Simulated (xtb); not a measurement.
# Run report: CH₅Bi, geometry relaxation (part 1 of 4)

System: CH₅Bi, SMILES [H][Bi]([H])[CH3].
Method: GFN2-xTB, ALPB solvent dmso (xtb 6.7.1 later snapshot).

The geometry comes from this level: GFN2-xTB.

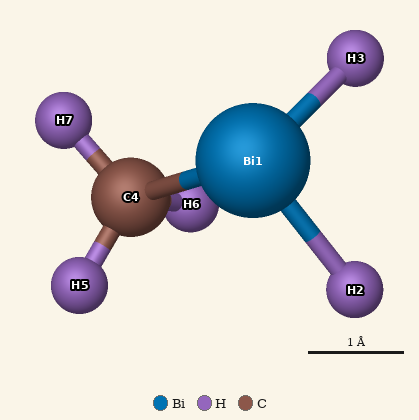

Fig. 1: The starting structure (ball-and-stick view, seen at a tilt; atoms are numbered from 1 in the order of the input). Sticks mark near contacts.

## Input (start.xyz)
```
7

Bi     0.489000     0.897280     1.079590
H      1.949360     0.881040     0.067260
H     -0.196680     2.135940     0.005290
C     -0.448680    -0.777580    -0.142190
H      0.092810    -1.697710     0.030720
H     -0.403630    -0.527990    -1.191140
H     -1.482190    -0.910980     0.150470
```

Run on 1 thread of Arm Neoverse V2, 24 GiB of memory available, shared host.

Launch command:
```bash
xtb start.xyz --alpb dmso --ohess tight | tee run.log
```

## The program's output
```
* xtb version 6.7.1
   ID    Z sym.   atoms
    1   83 Bi     1
    2    1 H      2, 3, 5-7
    3    6 C      4

           -------------------------------------------------
          |                Calculation Setup                |
           -------------------------------------------------

          program call               : xtb start.xyz --alpb dmso --ohess tight
          coordinate file            : start.xyz
          omp threads                :                     1

           -------------------------------------------------
          |                 G F N 2 - x T B                 |
           -------------------------------------------------

      * Hamiltonian:
        H0-scaling (s, p, d)           1.850000    2.230000    2.230000
        zeta-weighting                 0.500000
      * Dispersion:
        s8                             2.700000
        a1                             0.520000
        a2                             5.000000
        s9                             5.000000
      * Repulsion:
        kExp                           1.500000    1.000000
        rExp                           1.000000
      * Coulomb:
        alpha                          2.000000
        third order                    shell-resolved
        anisotropic                    true
        a3                             3.000000
        a5                             4.000000
        cn-shift                       1.200000
        cn-exp                         4.000000
        max-rad                        5.000000

      * Solvation model:               ALPB
        Solvent                        dmso
        Parameter file                 internal GFN2-xTB/ALPB
        Dielectric constant                4.6680E+01
        Reference state                gsolv [1 M gas/solution]
        Free energy shift                  7.1947E-03 Eh       4.5147E+00 kcal/mol
        Temperature                        2.9815E+02 K
        Density                            1.1000E+00 kg/L
        Solvent mass                       7.8130E+01 g/mol
        Interaction kernel             P16
        Born radius scaling (c1)           1.7927E+00
        Born radii integrator          GBOBC
        Born offset                        0.0000E+00 a0       0.0000E+00 AA
        H-bond correction              true
        Ion screening                  false
        Surface tension                    1.0000E-05 Eh       1.5569E+01 dyn/cm
        Grid points                               230 per atom

          ...................................................
          :                      SETUP                      :
          :.................................................:
          :  # basis functions                  13          :
          :  # atomic orbitals                  13          :
          :  # shells                            9          :
          :  # electrons                        14          :
          :  max. iterations                   250          :
          :  Hamiltonian                  GFN2-xTB          :
          :  restarted?                      false          :
          :  GBSA solvation                   true          :
          :  PC potential                    false          :
          :  electronic temp.          300.0000000     K    :
          :  accuracy                    1.0000000          :
          :  -> integral cutoff          0.2500000E+02      :
          :  -> integral neglect         0.1000000E-07      :
          :  -> SCF convergence          0.1000000E-05 Eh   :
          :  -> wf. convergence          0.1000000E-03 e    :
          :  Broyden damping             0.4000000          :
          :  net charge                          0          :
          :  unpaired electrons                  0          :
          ...................................................

 iter      E             dE          RMSdq      gap      omega  full diag
   1     -7.0870938 -0.708709E+01  0.538E+00    7.28       0.0  T
   2     -7.1044059 -0.173121E-01  0.347E+00    7.21       1.0  T
   3     -7.1070691 -0.266316E-02  0.149E+00    7.15       1.0  T
   4     -7.1076149 -0.545861E-03  0.379E-01    7.10       1.0  T
   5     -7.1076653 -0.503844E-04  0.265E-01    7.10       1.0  T
   6     -7.1076842 -0.189184E-04  0.197E-02    7.11       1.9  T
   7     -7.1076842  0.418195E-08  0.969E-03    7.11       3.9  T
   8     -7.1076843 -0.131097E-06  0.267E-03    7.11      14.1  T
   9     -7.1076843 -0.601759E-09  0.483E-04    7.11      78.2  T
  10     -7.1076843 -0.486708E-09  0.141E-04    7.11     267.6  T

   *** convergence criteria satisfied after 10 iterations ***

         #    Occupation            Energy/Eh            Energy/eV
      -------------------------------------------------------------
         1        2.0000           -0.8766452             -23.8547
         2        2.0000           -0.5744889             -15.6326
         3        2.0000           -0.4729903             -12.8707
         4        2.0000           -0.4704440             -12.8014
         5        2.0000           -0.4374987             -11.9049
         6        2.0000           -0.4242722             -11.5450
         7        2.0000           -0.3925810             -10.6827 (HOMO)
         8                         -0.1314287              -3.5764 (LUMO)
         9                         -0.0962904              -2.6202
        10                          0.0053921               0.1467
        11                          0.1880186               5.1162
        12                          0.2284716               6.2170
        13                          0.2358792               6.4186
      -------------------------------------------------------------
                  HL-Gap            0.2611523 Eh            7.1063 eV
             Fermi-level           -0.2620048 Eh           -7.1295 eV

 SCC (total)                   0 d,  0 h,  0 min,  0.002 sec
 SCC setup                      ...        0 min,  0.000 sec (  8.628%)
 Dispersion                     ...        0 min,  0.000 sec (  1.511%)
 classical contributions        ...        0 min,  0.000 sec (  0.327%)
 integral evaluation            ...        0 min,  0.000 sec (  9.455%)
 iterations                     ...        0 min,  0.001 sec ( 57.978%)
 molecular gradient             ...        0 min,  0.000 sec ( 19.039%)
 printout                       ...        0 min,  0.000 sec (  2.496%)

         :::::::::::::::::::::::::::::::::::::::::::::::::::::
         ::                     SUMMARY                     ::
         :::::::::::::::::::::::::::::::::::::::::::::::::::::
         :: total energy              -7.044898376101 Eh    ::
         :: w/o Gsasa/hb/shift        -7.039644779671 Eh    ::
         :: gradient norm              0.007739798017 Eh/a0 ::
         :: HOMO-LUMO gap              7.106316390794 eV    ::
         ::.................................................::
         :: SCC energy                -7.107683905353 Eh    ::
         :: -> isotropic ES            0.013924435223 Eh    ::
         :: -> anisotropic ES          0.003767831117 Eh    ::
         :: -> anisotropic XC          0.003993680382 Eh    ::
         :: -> dispersion             -0.003382059158 Eh    ::
         :: -> Gsolv                  -0.006601558315 Eh    ::
         ::    -> Gelec               -0.001347961885 Eh    ::
         ::    -> Gsasa               -0.010248605511 Eh    ::
         ::    -> Ghb                 -0.002199684967 Eh    ::
         ::    -> Gshift               0.007194694049 Eh    ::
         :: repulsion energy           0.062785529252 Eh    ::
         :: add. restraining           0.000000000000 Eh    ::
         :: total charge              -0.000000000000 e     ::
         :::::::::::::::::::::::::::::::::::::::::::::::::::::

      -----------------------------------------------------------
     |                   =====================                   |
     |                        A N C O P T                        |
     |                   =====================                   |
     |               Approximate Normal Coordinate               |
     |                Rational Function Optimizer                |
      -----------------------------------------------------------

          ...................................................
          :                      SETUP                      :
          :.................................................:
          :   optimization level             tight          :
          :   max. optcycles                   200          :
          :   ANC micro-cycles                  20          :
          :   degrees of freedom                15          :
          :.................................................:
          :   RF solver                   davidson          :
          :   write xtbopt.log                true          :
          :   linear?                        false          :
          :   energy convergence         0.1000000E-05 Eh   :
          :   grad. convergence          0.8000000E-03 Eh/α :
          :   maximum RF displ.          1.0000000          :
          :   Hlow (freq-cutoff)         0.1000000E-01      :
          :   Hmax (freq-cutoff)         5.0000000          :
          :   S6 in model hess.         20.0000000          :
          ...................................................

generating ANC from exact Hessian ...
Using Lindh-Hessian (1995)
 Shifting diagonal of input Hessian by    9.1416940393464104E-003
 Lowest  eigenvalues of input Hessian
    0.000000    0.000000    0.000000    0.000000    0.000000    0.000000
    0.010000    0.010131    0.010201    0.010920    0.016968    0.017188
    0.058293    0.125810    0.128794    0.134649    0.135802    0.166345
 Highest eigenvalues
    0.134649    0.135802    0.166345    0.653413    1.097468    1.103407

........................................................................
.............................. CYCLE    1 ..............................
........................................................................

 iter      E             dE          RMSdq      gap      omega  full diag
   1     -7.1076843 -0.710768E+01  0.177E-05    7.11       0.0  T
   2     -7.1076843 -0.134115E-12  0.920E-06    7.11    4110.4  T
   3     -7.1076843 -0.133227E-13  0.535E-06    7.11    7068.8  T
     SCC iter.                  ...        0 min,  0.000 sec
     gradient                   ...        0 min,  0.000 sec
 * total energy  :    -7.0448984 Eh     change       -0.8443024E-11 Eh
   gradient norm :     0.0077395 Eh/α   predicted     0.0000000E+00 (-100.00%)
   displ. norm   :     0.0798008 α      lambda       -0.5008294E-03
   maximum displ.:     0.0587710 α      in ANC's #9, #4, #2, ...

........................................................................
.............................. CYCLE    2 ..............................
........................................................................

 iter      E             dE          RMSdq      gap      omega  full diag
   1     -7.1065474 -0.710655E+01  0.305E-01    7.19       0.0  T
   2     -7.1065783 -0.309227E-04  0.180E-01    7.19       1.0  T
   3     -7.1065810 -0.267737E-05  0.650E-02    7.19       1.0  T
   4     -7.1065819 -0.848204E-06  0.344E-02    7.19       1.1  T
   5     -7.1065826 -0.706810E-06  0.164E-02    7.19       2.3  T
   6     -7.1065826 -0.358211E-07  0.166E-03    7.19      22.7  T
   7     -7.1065826 -0.251856E-09  0.405E-04    7.19      93.4  T
   8     -7.1065826 -0.109210E-10  0.166E-04    7.19     227.3  T
     SCC iter.                  ...        0 min,  0.000 sec
     gradient                   ...        0 min,  0.000 sec
 * total energy  :    -7.0448678 Eh     change        0.3057746E-04 Eh
   gradient norm :     0.0079733 Eh/α   predicted    -0.2520095E-03 (-924.17%)
   displ. norm   :     0.1076407 α      lambda       -0.4006856E-03
   maximum displ.:     0.0957164 α      in ANC's #4, #2, #6, ...

........................................................................
.............................. CYCLE    3 ..............................
........................................................................

 iter      E             dE          RMSdq      gap      omega  full diag
   1     -7.1068624 -0.710686E+01  0.407E-01    7.16       0.0  T
   2     -7.1068695 -0.709574E-05  0.213E-01    7.16       1.0  T
   3     -7.1068713 -0.171703E-05  0.369E-02    7.16       1.0  T
   4     -7.1068714 -0.126907E-06  0.219E-02    7.16       1.7  T
   5     -7.1068716 -0.256281E-06  0.646E-03    7.16       5.8  T
   6     -7.1068717 -0.101298E-07  0.123E-03    7.16      30.8  T
   7     -7.1068717 -0.344242E-09  0.299E-04    7.16     126.4  T
   8     -7.1068717 -0.286402E-10  0.647E-05    7.16     584.5  T
     SCC iter.                  ...        0 min,  0.000 sec
     gradient                   ...        0 min,  0.000 sec
 * total energy  :    -7.0449523 Eh     change       -0.8449621E-04 Eh
   gradient norm :     0.0032874 Eh/α   predicted    -0.2026611E-03 ( 139.85%)
   displ. norm   :     0.0889256 α      lambda       -0.2644650E-03
   maximum displ.:     0.0622619 α      in ANC's #4, #6, #9, ...

........................................................................
.............................. CYCLE    4 ..............................
........................................................................

 iter      E             dE          RMSdq      gap      omega  full diag
   1     -7.1072419 -0.710724E+01  0.389E-01    7.04       0.0  T
   2     -7.1072477 -0.578482E-05  0.191E-01    7.04       1.0  T
   3     -7.1072488 -0.107535E-05  0.226E-02    7.03       1.7  T
   4     -7.1072488 -0.232769E-07  0.124E-02    7.03       3.1  T
   5     -7.1072489 -0.407704E-07  0.544E-03    7.03       7.0  T
   6     -7.1072489 -0.585973E-08  0.632E-04    7.03      59.8  T
   7     -7.1072489 -0.106560E-09  0.116E-04    7.03     325.4  T
     SCC iter.                  ...        0 min,  0.000 sec
     gradient                   ...        0 min,  0.000 sec
 * total energy  :    -7.0449642 Eh     change       -0.1187339E-04 Eh
   gradient norm :     0.0047581 Eh/α   predicted    -0.1332774E-03 (1022.49%)
   displ. norm   :     0.0576460 α      lambda       -0.1706112E-03
   maximum displ.:     0.0419641 α      in ANC's #2, #6, #7, ...

........................................................................
.............................. CYCLE    5 ..............................
........................................................................

 iter      E             dE          RMSdq      gap      omega  full diag
   1     -7.1073528 -0.710735E+01  0.223E-01    7.18       0.0  T
   2     -7.1073548 -0.207657E-05  0.114E-01    7.18       1.0  T
   3     -7.1073555 -0.645839E-06  0.207E-02    7.18       1.8  T
   4     -7.1073555 -0.157815E-07  0.293E-03    7.18      12.9  T
   5     -7.1073555 -0.191342E-08  0.114E-03    7.18      33.3  T
   6     -7.1073555 -0.874636E-09  0.628E-04    7.18      60.2  T
   7     -7.1073555 -0.109398E-09  0.281E-04    7.18     134.7  T
     SCC iter.                  ...        0 min,  0.000 sec
     gradient                   ...        0 min,  0.000 sec
 * total energy  :    -7.0450268 Eh     change       -0.6263654E-04 Eh
   gradient norm :     0.0016451 Eh/α   predicted    -0.8558774E-04 (  36.64%)
   displ. norm   :     0.0683816 α      lambda       -0.4741543E-04
   maximum displ.:     0.0477385 α      in ANC's #2, #4, #9, ...

........................................................................
.............................. CYCLE    6 ..............................
........................................................................
```

Cost: the xtb run behind this (7 atoms in its input) took 0.06 s (wall time) on one thread of Arm Neoverse V2. The machine was shared with other jobs, which can slow a run.
